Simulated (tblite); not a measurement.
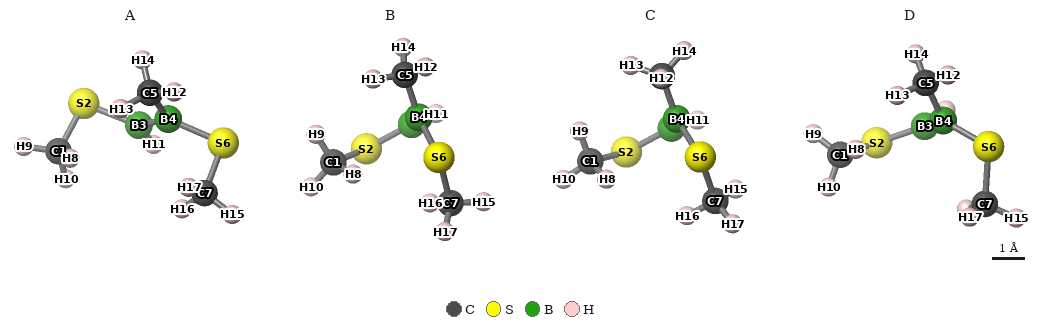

4 geometries from one relaxation of C$_{3}$H$_{10}$B$_{2}$S$_{2}$, in shuffled order. Style: ball-and-stick. Shown at a tilt.

All numbers below come from tblite 0.8.0, GFN2-xTB geometry optimisation, gas phase. 

### Put them in the order of the run, from the start to the converged end.

A, D, B, C. They are steps 0, 34, 113, 225, at +44.3 kcal/mol, +9.50 kcal/mol, +0.59 kcal/mol relative to the last. S6 moves most after the best rigid fit: 2.01 Å. Largest moves by element: S 2.01 Å, H 1.66 Å, C 0.60 Å, B 0.55 Å. Among the contacts that change: S2–B3 1.869 → 1.763 Å, B4–S6 1.888 → 1.784 Å, C7–H17 1.117 → 1.085 Å, C1–H8 1.116 → 1.085 Å. Among the angles between lasting bonds that change: B4–S6–C7 93.9° → 104.3°, C1–S2–B3 94.8° → 104.6°, S2–B3–H11 119.8° → 111.6°. Groups turn about S6–C7 by about 125°, C1–S2 by about 115°, B4–S6 by about 90°. The energy falls by 44.3 kcal/mol in 225 geometry steps.

The GFN2-xTB geometry optimisation behind this (17 atoms in its input) took 2.7 s (wall time) on one thread of Arm Neoverse N1, with a peak memory of 0.18 GiB. The host was shared, so the time is rough.
